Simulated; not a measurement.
## AlH3 (model cell, started as ReO3 type), mode at q = (-0.5, -0.5, -0.5) of 314.7i cm⁻¹, pattern of space group no. 74: energy from the parent against largest atomic shift, fitted and tested on a withheld row

System: AlH3 (model cell, started as ReO3 type), mode at q = (-0.5, -0.5, -0.5) of 314.7i cm⁻¹, pattern of space group no. 74, 2 Al and 6 H in the cell. Cell as run: a = 4.825, b = 4.825, c = 4.825 Å, angles 90.0, 60.0, 60.0°, 8 atoms. From the study “AlH3 (model cell, started as ReO3 type): a soft mode frozen in”.

Method: DFT PBEsol, scalar-relativistic, plane waves, PAW. Settings shared by all rows: cutoff 420 eV. Each path keeps the symmetry of its pattern, so a lower phase may lie along a pattern not tried. The starting cell was built on a prototype and not taken from a measurement, so the phase need not exist.

Results; the value marked ? is withheld:

```
largest atomic shift (Å)  energy from the parent (meV/atom)
                       0                              0.000
                    0.04                             -0.146
                    0.08                             -0.575
                    0.14                             -1.682
                    0.22                             -3.740
                    0.32                                  ?
                    0.45                             -7.036
                     0.6                              1.254
```

**Question.** Choose a law, fit it, and give the withheld energy from the parent (largest atomic shift = 0.32 Å).

**Law.** Measured from the parent, where it is zero, the energy is expanded in even powers of the amplitude, as for a mode whose two signs are alike. In symbols, E = c2 u² + c4 u⁴ + c6 u⁶, with energy from the parent in meV/atom.

**Fit.** Least squares on 6 rows gives c2 = -91.6868, c4 = 302.83 and c6 = -106.858.

```
largest atomic shift (Å)  computed      fit  computed − fit
                    0.04    -0.146  -0.1459         -0.0001
                    0.08    -0.575  -0.5744         -0.0006
                    0.14    -1.682  -1.6815         -0.0005
                    0.22    -3.740  -3.7404          0.0004
                    0.45    -7.036  -7.0360          0.0000
                     0.6     1.254   1.2540          0.0000
```

The quadratic term is negative, so the parent is unstable along this mode; the fit's minimum lies at u = 0.407 Å, 7.36 meV/atom down.

**Prediction.** At largest atomic shift = 0.32 Å the law predicts -6.3281 meV/atom. The computed value is -6.323 meV/atom, 0.0051 above the prediction (0.1 % of it). The row lies between fitted rows, so this is an interpolation. The miss is 15 times the rms residual of the fit, 0.0003.

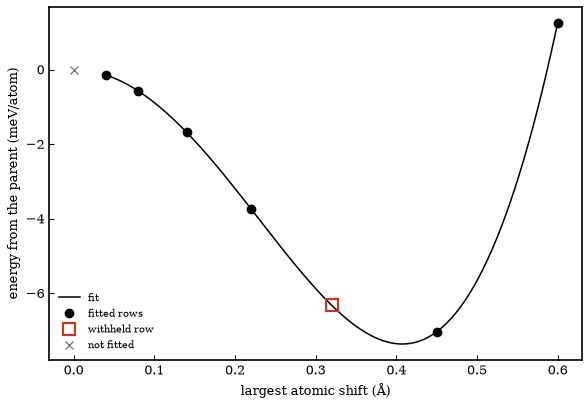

The rows, the fitted law and the withheld row.

Measured cost of this study's runs, whether or not they are used above (PBEsol, AlH3, cutoff 420 eV), all on 4 threads of Arm Neoverse V2, shared host:

| run | atoms | k-mesh | q-mesh | runs | wall time |
| --- | --- | --- | --- | --- | --- |
| SCF | 4 | 6×6×6 | – | 1 | 0.74 s |
| cell relaxation | 4 | 6×6×6 | – | 1 | 1.1 s |
| cell relaxation | 4 | 10×10×10 | – | 1 | 0.93 s |
| SCF | 4 | 10×10×10 | – | 1 | 0.45 s |
| cell relaxation | 4 | 12×12×12 | – | 1 | 1.6 s |
| DFPT phonons and Raman tensors | 4 | 12×12×12 | – | 1 | 24 s |
| DFPT phonons | 4 | 12×12×12 | 4×4×4 | 1 | 91 s |
| SCF | 8 | 10×10×10 | – | 24 | 0.74 to 2.9 s each |
| cell relaxation | 8 | 10×10×10 | – | 2 | 13 to 15 s each |
| cell relaxation | 8 | 8×8×8 | – | 1 | 1.8 s |
| DFPT phonons and Raman tensors | 8 | 8×8×8 | – | 1 | 62 s |
| cell relaxation | 8 | 9×9×9 | – | 1 | 1.9 s |
| DFPT phonons and Raman tensors | 8 | 9×9×9 | – | 1 | 90 s |

[Logs are printed without paths, hosts, clocks, repeated set-up lines and the standing remarks that a program may print on its own settings, such as how far it seeks lower states.]

[Hosts, paths, dates, database ids (printed as entryN), source tags and the programs' standing remarks are cut or masked in the printed files.]
